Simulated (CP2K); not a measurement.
# C2H4AlFO (SMILES C=C[O][AlH][F]): GFN2-xTB

Aim: the energy change on altering one bond length of C2H4AlFO at GFN2-xTB, from 2 runs. 

Program for the calculation: CP2K 2026.2.

3 further runs of the same task are left out: 1 that didn't finish, 2 set aside as unsound or not needed.

## Step 1: Starting point

C2H4AlFO has 9 atoms, charge 0, and is taken as a singlet. As SMILES, `C=C[O][AlH][F]`. Geometry: relaxed at PBE0-D4/def2-TZVP. This is one conformer, not always the lowest.

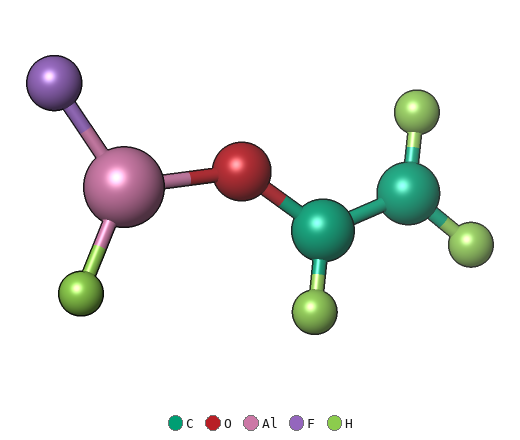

The structure, seen from a chosen angle (carbon teal, oxygen red, aluminium pink, fluorine purple, hydrogen green).

## Step 2: The energy at GFN2-xTB

molecule.inp reads:

```
&GLOBAL
   PROJECT_NAME molecule
   RUN_TYPE ENERGY
   PRINT_LEVEL MEDIUM
&END

&FORCE_EVAL
   METHOD QUICKSTEP
   &DFT
      &QS
         METHOD XTB
         EPS_DEFAULT 1.0E-10
         &XTB
            GFN_TYPE TBLITE
            &TBLITE
               METHOD GFN2
            &END
            CHECK_ATOMIC_CHARGES F
         &END
      &END
      ! no periodic images
      &POISSON
         PERIODIC NONE
         POISSON_SOLVER ANALYTIC
      &END
      ! self-consistent field
      &SCF
         SCF_GUESS ATOMIC
         EPS_SCF 1.0E-06
         MAX_SCF 150
         ADDED_MOS 8
         &DIAGONALIZATION
            ALGORITHM STANDARD
         &END
         &MIXING
            METHOD DIRECT_P_MIXING
            ALPHA 0.4
         &END
         &SMEAR ON
            METHOD FERMI_DIRAC
            ELECTRONIC_TEMPERATURE [K] 300
         &END
      &END
      &PRINT
         &MOMENTS
            PERIODIC F
            REFERENCE COM
            MAX_MOMENT 1
         &END
         &MO ON
            ENERGIES T
            OCCUPATION_NUMBERS T
            NDIGITS 6
            &EACH
               QS_SCF 0
            &END
            ADD_LAST NUMERIC
         &END
         &HIRSHFELD OFF
         &END
      &END
   &END
   &SUBSYS
      &CELL
         ABC 15.6 12.1 14.4
         PERIODIC NONE
      &END
      &COORD
         C      5.958050     5.455200     8.462000
         C      6.792050     5.502400     7.433600
         O      8.010350     6.071800     7.497700
         Al     9.320850     6.334600     6.473300
         F     10.607650     7.116900     7.123100
         H      6.222350     5.880600     9.422200
         H      4.992350     4.983100     8.346600
         H      6.521050     5.072200     6.469300
         H      9.344350     5.874500     4.977800
      &END
   &END
&END
```

Run with:

```sh
OMP_NUM_THREADS=1 cp2k.psmp -i molecule.inp > molecule.out 2>&1
```

The program printed:

```text
CP2K| version string:                                       CP2K version 2026.2
[...]
 GLOBAL| Method name                                                        CP2K
[...]
 GLOBAL| Run type                                                         ENERGY
[...]
                             - Atoms:                                          9
[...]
                             - Spherical basis functions:                     29
[...]
 Number of electrons:                                                         28
[...]
  *** SCF run converged in    17 steps ***
[...]
  Fermi energy:                                                -0.29001105007609
[...]
 TB_DIPOLE| Moment [Debye]         -1.50570703      -0.98231589      -0.96058395
 TB_DIPOLE| Derivative [a.u.]       0.00000000       0.00000000       0.00000000
[...]
 ENERGY| Total FORCE_EVAL ( QS ) energy [hartree]            -16.305873923971145
[...]
```

Wall time 0.22 s (1 thread of Arm Neoverse V2, shared host).

## Step 3: The distorted shape, same level

calc.inp reads:

```
&GLOBAL
  PROJECT_NAME calc
  RUN_TYPE ENERGY
  PRINT_LEVEL MEDIUM
&END GLOBAL

&FORCE_EVAL
  METHOD Quickstep
  &DFT
    &QS
      METHOD XTB
      EPS_DEFAULT 1.0E-10
      &XTB
        GFN_TYPE TBLITE
        &TBLITE
          METHOD GFN2
        &END TBLITE
        CHECK_ATOMIC_CHARGES F
      &END XTB
    &END QS
    &POISSON
      PERIODIC NONE
      POISSON_SOLVER ANALYTIC
    &END POISSON
    &SCF
      SCF_GUESS ATOMIC
      EPS_SCF 1.0E-06
      MAX_SCF 150
      ADDED_MOS 8
      &DIAGONALIZATION
        ALGORITHM STANDARD
      &END DIAGONALIZATION
      &MIXING
        METHOD DIRECT_P_MIXING
        ALPHA 0.4
      &END MIXING
      &SMEAR ON
        METHOD FERMI_DIRAC
        ELECTRONIC_TEMPERATURE [K] 300
      &END SMEAR
    &END SCF
    &PRINT
      &MOMENTS
        PERIODIC F
        REFERENCE COM
        MAX_MOMENT 1
      &END MOMENTS
      &MO ON
        ENERGIES T
        OCCUPATION_NUMBERS T
        NDIGITS 6
        &EACH
          QS_SCF 0
        &END EACH
        ADD_LAST NUMERIC
      &END MO
      &HIRSHFELD OFF
      &END HIRSHFELD
    &END PRINT
  &END DFT
  &SUBSYS
    &CELL
      ABC 15.6 12.1 14.9
      PERIODIC NONE
    &END CELL
    &COORD
      C      5.958050     5.455200     8.471968
      C      6.792050     5.502400     7.443568
      O      8.010350     6.071800     7.507668
      Al     9.320850     6.334600     6.483268
      F     10.607650     7.116900     7.133068
      H      6.354490     6.093284     9.912232
      H      4.992350     4.983100     8.356568
      H      6.521050     5.072200     6.479268
      H      9.344350     5.874500     4.987768
    &END COORD
  &END SUBSYS
&END FORCE_EVAL
```

Run with:

```sh
OMP_NUM_THREADS=1 cp2k.psmp -i calc.inp -o calc.out
```

The program printed:

```text
CP2K| version string:                                       CP2K version 2026.2
[...]
 GLOBAL| Method name                                                        CP2K
[...]
 GLOBAL| Run type                                                         ENERGY
[...]
                             - Atoms:                                          9
[...]
                             - Spherical basis functions:                     29
[...]
 Number of electrons:                                                         28
[...]
  *** SCF run converged in    16 steps ***
[...]
  Fermi energy:                                                -0.29093532538600
[...]
 TB_DIPOLE| Moment [Debye]         -1.53826393      -1.14611831      -1.42773395
 TB_DIPOLE| Derivative [a.u.]       0.00000000       0.00000000       0.00000000
[...]
 ENERGY| Total FORCE_EVAL ( QS ) energy [hartree]            -16.232464220591421
[...]
```

Wall time 0.22 s (1 thread of Arm Neoverse V2, shared host).

## Step 4: Outcome

At GFN2-xTB:

| quantity | value |
| --- | --- |
| first shape: total energy | -16.30587 Eh |
| first shape: dipole moment (from atomic charges alone) | 2.04 D |
| first shape: HOMO energy | -10.96 eV |
| first shape: LUMO energy | -7.00 eV |
| first shape: HOMO–LUMO gap | 3.96 eV |
| first shape: dispersion energy | -10.45 kJ/mol |
| distorted shape: total energy | -16.23246 Eh |
| distorted shape: dipole moment (from atomic charges alone) | 2.39 D |
| distorted shape: HOMO energy | -10.98 eV |
| distorted shape: LUMO energy | -7.02 eV |
| distorted shape: HOMO–LUMO gap | 3.96 eV |
| distorted shape: dispersion energy | -11.28 kJ/mol |
| energy change with the C1–H6 bond stretched from 1.083 to 1.624 Å | 1.998 eV |

**Reading.** With the C1–H6 bond stretched from 1.083 to 1.624 Å the energy rises by 2.00 eV (46 kcal/mol). The first shape isn't relaxed at this level, so the change isn't measured from a minimum. The dipole (first shape) comes from point charges on the atoms alone, without atomic dipoles, so it is partial. The dipole (distorted shape) comes from point charges on the atoms alone, without atomic dipoles, so it is partial.
